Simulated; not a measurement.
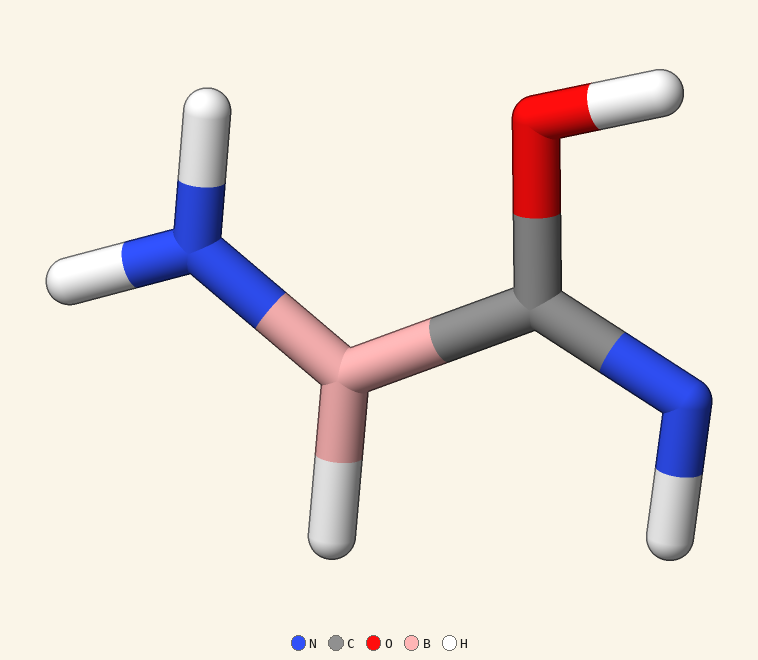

The picture shows the input geometry.

Input:

```yaml
crystal:
  periodic: [false, false, false]
  atoms:
    - {symbol: N, position_ang: [-0.406169, -1.670019, 1.102743]}
    - {symbol: C, position_ang: [0.119120, -0.693893, 0.486131]}
    - {symbol: O, position_ang: [1.464527, -0.550037, 0.531067]}
    - {symbol: B, position_ang: [-0.625732, 0.415643, -0.358125]}
    - {symbol: N, position_ang: [0.117773, 1.408839, -0.961065]}
    - {symbol: H, position_ang: [-1.415219, -1.656480, 0.985285]}
    - {symbol: H, position_ang: [1.802087, -1.279926, 1.070375]}
    - {symbol: H, position_ang: [-1.816305, 0.385158, -0.465918]}
    - {symbol: H, position_ang: [-0.278544, 2.149280, -1.513388]}
    - {symbol: H, position_ang: [1.121463, 1.440335, -0.874205]}
basis:
  gaussian: {orbitals: "6-31G*"}
hamiltonian: {xc: {name: revPBE}}
md: {timestep: 0.5 fs, n_steps: 30, ensemble: nvt_langevin, temperature: 1500, initial_velocities: maxwell_boltzmann, friction: 0.01, seed: 996}
```

Command:

```sh
dft run in.yaml --threads 2 --pin off --events-out ev --progress --plain --max-ram 4352MiB
```

Output (its end):

```
mean field -6819.64974788 eV, -250.6175057098 hartree, gradient 1.6e-5 eV, S^2 0.000000; 1 other end points of the search recorded, 0 dependent functions left out
the calculation of the forces begins
reference -6819.64977921 eV, -250.6175068614 hartree; 19, 19 occupied and 66, 66 virtual orbitals, 1023 factors
md step    30: t =    15.00 fs  T =   671.9 K  F+E_penalty+E_count = -6819.64974788 eV  E_kin = 0.868447 eV  (52 SCF iters)
Total energy: -6819.64977921 eV, -250.6175068614 hartree
Atom 0 at    -0.501753    -1.678451     1.199825 Å, force     0.345457     1.915635    -1.330127 eV/Å
Atom 1 at     0.085015    -0.715101     0.479766 Å, force    -0.496006    -0.552995     0.845419 eV/Å
Atom 2 at     1.526012    -0.479326     0.423015 Å, force    -1.579127    -1.869361     0.815031 eV/Å
Atom 3 at    -0.697748     0.456906    -0.335422 Å, force     2.929132     1.339011    -0.243135 eV/Å
Atom 4 at     0.264200     1.421534    -0.885122 Å, force    -3.859336     1.134780    -1.369123 eV/Å
Atom 5 at    -1.565838    -1.496847     1.083888 Å, force     1.683354    -0.422446     0.094377 eV/Å
Atom 6 at     2.017068    -1.216420     0.927977 Å, force    -1.023870     0.834259    -0.548389 eV/Å
Atom 7 at    -1.872015     0.766669    -0.418622 Å, force     0.223599    -0.512611     0.206975 eV/Å
Atom 8 at    -0.206788     2.215195    -1.474392 Å, force     1.355926    -1.609391     1.240669 eV/Å
Atom 9 at     1.233292     1.282503    -1.128888 Å, force     0.420870    -0.256881     0.288303 eV/Å
Dipole moment:     0.097505     0.332618    -0.380848 e Å
```

The calculation finished and met its thresholds.

Timing: the run behind this (10 atoms in its input) needed 44 s of wall time on 2 threads of Arm Neoverse V1. The host was shared, and the program was a development build.
